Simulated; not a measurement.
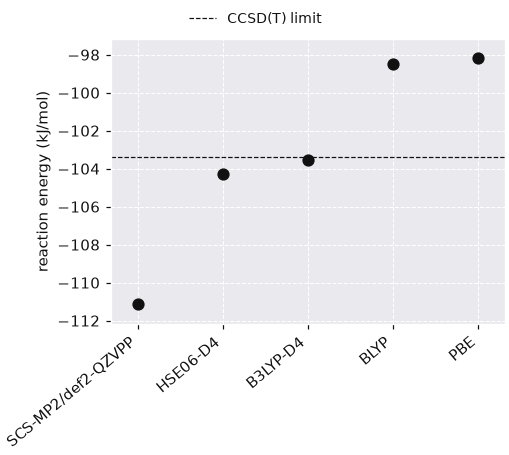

Electronic reaction energy of CH₇BGaN (C[B](N)[GaH2]) + HBr (Br) → CH₅BBrN (CB(N)Br) + GaH₃ ([GaH3]) (SMILES in brackets) at several levels (functionals in def2-TZVPP unless a basis is named), isolated molecules at PBE0-D4 triple-zeta geometries, minima by their frequencies, no zero-point or thermal terms. The line is frozen-core CCSD(T) at the basis limit (MP2 extrapolated from triple and quadruple zeta, plus CCSD(T) less MP2 in a smaller set). No dispersion term is added to BLYP and PBE. The distance of SCS-MP2/def2-QZVPP to the limit includes basis error.

Q: What do zero-point energy and temperature add?

A: Zero-point change 1.6 kJ/mol; at 298.15 K and 1 bar the CCSD(T) limit plus thermal terms gives an enthalpy of reaction of −104.2 and a free energy of −100.5 kJ/mol (harmonic PBE0-D4 modes, ideal gas).

Q: Give the values.

A:
```
             level  kJ/mol  less CCSD(T) limit
SCS-MP2/def2-QZVPP  −111.1                −7.7
          HSE06-D4  −104.3                −0.9
          B3LYP-D4  −103.5                −0.1
              BLYP   −98.5                 4.9
               PBE   −98.2                 5.2
     CCSD(T) limit  −103.4                 0.0
```

Known limits of this run: no scalar relativity up to krypton; outer-core shells are correlated without core-valence functions, which makes the correlated values less sure.
